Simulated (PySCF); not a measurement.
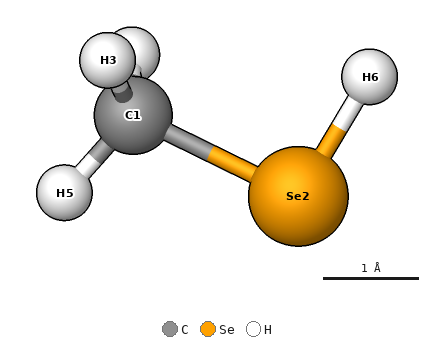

The structure (ball-and-stick view, seen on its broad side; atoms are numbered from 1 in the order of the input). Bond lengths as drawn: C–H 1.10 Å, C–Se 1.95 Å and H–Se 1.47 Å.

## Run report: CH$_{4}$Se, NMR shielding calculation

CH$_{4}$Se (methaneselenol), computed with PBE0/pcJ-1 Se:dyall-v2z GIAO NMR shielding, X2C with spin-orbit coupling, screened-nuclear two-electron part, Gaussian nuclei, gas phase (PySCF 2.14.0).

The geometry comes from this level: PBE0-D3(BJ)/def2-SVP. Figures and captions count atoms from 1; the log counts them from 0 in places.

Output
```
spin-free SCF
coarse grid: 22400 points
cycle   1  E = -2470.0956394509  dE = -1.292e-01  |g| = 2.652e-01  |ddm| = 1.827e+00
cycle   2  E = -2470.0986469972  dE = -3.008e-03  |g| = 1.724e-01  |ddm| = 3.880e-01
cycle   3  E = -2470.1056516228  dE = -7.005e-03  |g| = 7.047e-02  |ddm| = 2.023e-01
cycle   4  E = -2470.1067885682  dE = -1.137e-03  |g| = 1.664e-02  |ddm| = 6.154e-02
cycle   5  E = -2470.1068600558  dE = -7.149e-05  |g| = 6.712e-03  |ddm| = 2.231e-02
cycle   6  E = -2470.1068657340  dE = -5.678e-06  |g| = 4.427e-04  |ddm| = 4.316e-03
final grid: 45776 points
cycle   7  E = -2470.1069990469  dE = -8.199e-08  |g| = 6.754e-04  |ddm| = 5.945e-04
cycle   8  E = -2470.1069990496  dE = -2.760e-09  |g| = 3.853e-04  |ddm| = 3.193e-04
cycle   9  E = -2470.1069990579  dE = -8.309e-09  |g| = 1.474e-04  |ddm| = 1.790e-04
cycle  10  E = -2470.1069990589  dE = -1.021e-09  |g| = 1.535e-05  |ddm| = 4.113e-05
converged SCF energy = -2470.1069990589
two-component SCF
cycle   1  E = -2470.0516612685  dE = -2.470e+03  |FDS-SDF| = 1.945e+01
cycle   2  E = -2470.1712374305  dE = -1.196e-01  |FDS-SDF| = 8.759e-02
cycle   3  E = -2470.1713474847  dE = -1.101e-04  |FDS-SDF| = 3.610e-03
cycle   4  E = -2470.1713551034  dE = -7.619e-06  |FDS-SDF| = 1.767e-03
cycle   5  E = -2470.1713560888  dE = -9.854e-07  |FDS-SDF| = 8.886e-04
cycle   6  E = -2470.1713565453  dE = -4.565e-07  |FDS-SDF| = 1.381e-04
cycle   7  E = -2470.1713565681  dE = -2.274e-08  |FDS-SDF| = 7.003e-05
converged, E = -2470.1713565681

Field gradients (au) and densities at the nuclei (bohr^-3)
atom        Vxx        Vyy        Vzz        centre      nuclear mean
  0 C     -0.1144    -0.1357     0.2501        125.757        125.755
  1 Se     1.7131     4.9971    -6.7102      36603.380      36555.132
  2 H     -0.1407    -0.1470     0.2878          0.471          0.471
  3 H     -0.1408    -0.1472     0.2880          0.471          0.471
  4 H     -0.1366    -0.1502     0.2867          0.469          0.469
  5 H     -0.0759    -0.1109     0.1868          0.402          0.402
without picture change
  1 Se                          -6.9241                     58351.717

Core orbital energies (eV)
atom   shell        mean    spread
  1 Se 1s       -12550.745   0.000
  1 Se 2s        -1627.036   0.000
  1 Se 3s         -221.626   0.000
  1 Se 4s          -20.120   0.000
  1 Se 2p1/2     -1457.782   0.000
  1 Se 2p3/2     -1416.159   0.065
  1 Se 3p1/2      -163.355   0.000
  1 Se 3p3/2      -157.386   0.232
  1 Se 3d3/2       -56.969   0.278
  1 Se 3d5/2       -56.066   0.354

Shielding tensors (ppm)
atom      isotropic    diamagn.    paramagn.     s11        s22        s33       span
  0 C       188.77      248.42      -59.65     175.37     190.49     200.44      25.07
  1 Se     2175.56     2872.74     -697.19    1819.61    2077.84    2629.22     809.61
  2 H        29.23       29.30       -0.07      22.59      26.95      38.15      15.55
  3 H        29.23       29.30       -0.07      22.60      26.95      38.15      15.56
  4 H        30.02       29.11        0.91      24.79      26.77      38.51      13.73
  5 H        32.98       28.80        4.18      22.85      34.14      41.94      19.10
```

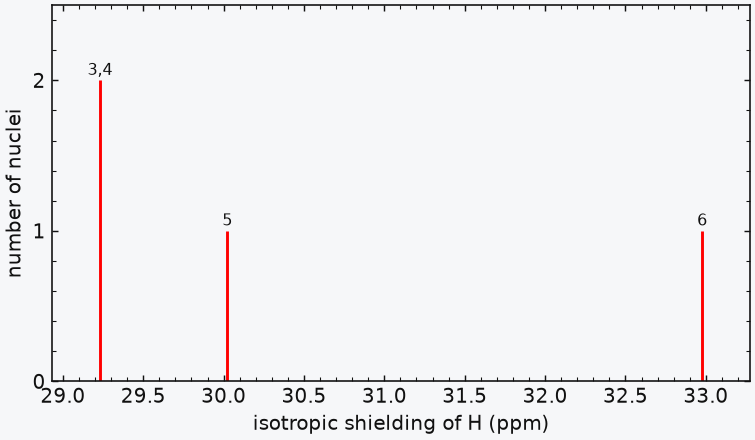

Isotropic shieldings of the hydrogen nuclei in this fixed geometry, labelled by atom number; shielding grows to the right, so chemical shift grows to the left. The least shielded is H3 (29.2 ppm), the most shielded H6 (33.0 ppm).

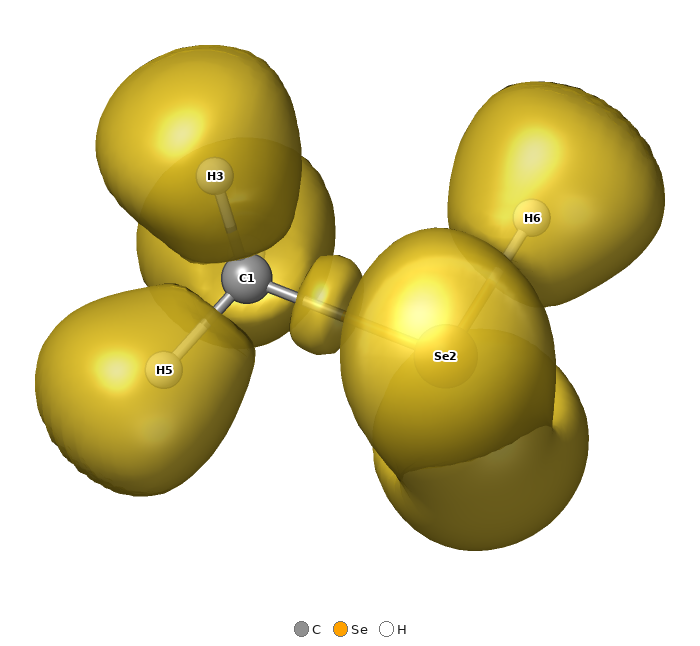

Isosurface of the electron localisation function at 0.75 (yellow), seen at a tilt. Only the valence region is drawn (cores and ρ < 0.01 e/Å³ removed). Values along the shortest contacts: C–Se (1.95 Å): the ELF peaks at about 0.90 between the atoms, as expected for localised, shared-pair bonding. C–H (1.10 Å): the ELF climbs to about 1 towards the hydrogen, as it does in any bond to H (a covalent bond by its length).

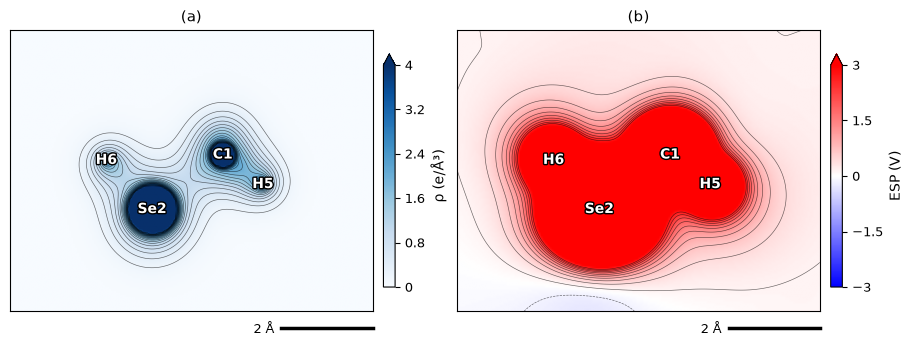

(a) electron density; (b) molecular electrostatic potential on the plane of atoms Se2, C1 and H5. Atoms in the plane: C, Se and H. C–Se (1.95 Å): ρ is about 0.98 e/Å³ halfway. The potential has no marked negative region in this plane.

This output came from the following input.

Input file
```
{"job": {"kind": "hnmr", "xc": "PBE0", "basis": {"default": "pcJ-1", "Se": "dyall-v2z"}, "rel": "so"}, "charge": 0, "multiplicity": 1}
C     -0.536670    -0.097943     0.004729
Se     1.322918    -0.587715    -0.307361
H     -0.705132     0.158256     1.058249
H     -0.839871     0.731474    -0.646244
H     -1.132221    -0.985375    -0.246607
H      1.873541     0.720089     0.080239
```

The first line tells a small driver script what to run in PySCF; the rest is the geometry in Å.

Command:
```bash
OMP_NUM_THREADS=1 python <driver script> task.json out
```

Key numbers

| quantity | value |
| --- | --- |
| outcome | converged |
| total energy | −2470.171357 hartree |
| HOMO | −6.35 eV |
| LUMO | 0.34 eV |
| dipole moment | 1.33 D |
| isotropic shielding, C | 188.8 ppm |
| isotropic shielding, Se | 2175.6 ppm |
| isotropic shielding, H | 29.2 to 33.0 ppm |
| hardware | 1 CPU thread, shared host |
| wall time | 30 s |
| peak memory | 0.86 GiB |

Hardware: one thread of Arm Neoverse V1. The machine was shared with other jobs.
